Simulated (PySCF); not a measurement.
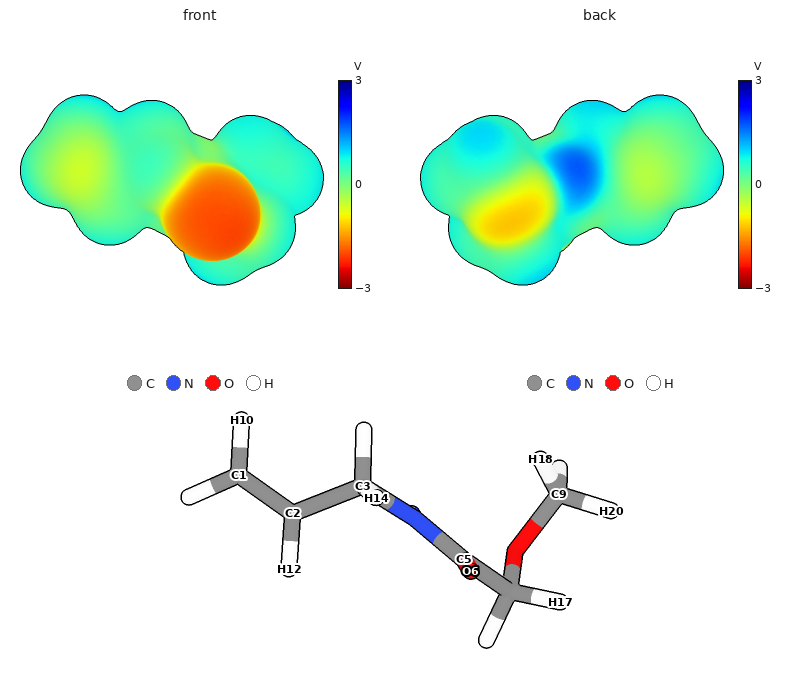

*C6H11NO2 (SMILES C=CCNC(=O)COC). The molecular electrostatic potential painted on the density surface at 0.002 e/bohr³, seen from the front and from behind; red is negative and blue positive. The bare structure is drawn below in the same view.*

Geometry: GFN2-xTB.

Computed with PBE0/pcSseg-1, SCF density, gas phase, non-relativistic (PySCF 2.14.0).

```xyz
20

C    -3.6988    0.1025   -0.4485
C    -2.5862   -0.4559   -0.0115
C    -1.4508    0.2971    0.6121
N    -0.1862   -0.0455   -0.0017
C     0.7923   -0.7021    0.6477
O     0.7456   -1.0195    1.8173
C     1.9935   -1.0285   -0.2481
O     2.1658   -0.1272   -1.3174
C     2.7241    1.1053   -0.9230
H    -3.8632    1.1658   -0.3825
H    -4.4974   -0.4775   -0.8777
H    -2.4356   -1.5246   -0.0836
H    -1.6210    1.3766    0.5409
H    -1.3542    0.0172    1.6674
H    -0.0630    0.1336   -0.9882
H     1.8190   -2.0102   -0.7004
H     2.8923   -1.0892    0.3792
H     2.0865    1.6265   -0.2001
H     2.8172    1.7046   -1.8267
H     3.7150    0.9616   -0.4777
```

Q: Describe the electrostatic potential map.

A: The most negative region (about −2.0 V, or −46 kcal/mol for a unit charge) lies over O6, the most positive (about +1.6 V, or +37 kcal/mol for a unit charge) over H15. O6 is a likely acceptor of a hydrogen bond.

Q: How polar is the molecule by this calculation?

A: Its dipole moment is 2.83 D.

Timing: the PBE0/pcSseg-1 NMR shielding run behind this (20 atoms in its input) needed 45 s on one thread of Arm Neoverse V2, with a peak memory of 0.93 GiB. The host was shared with other jobs.
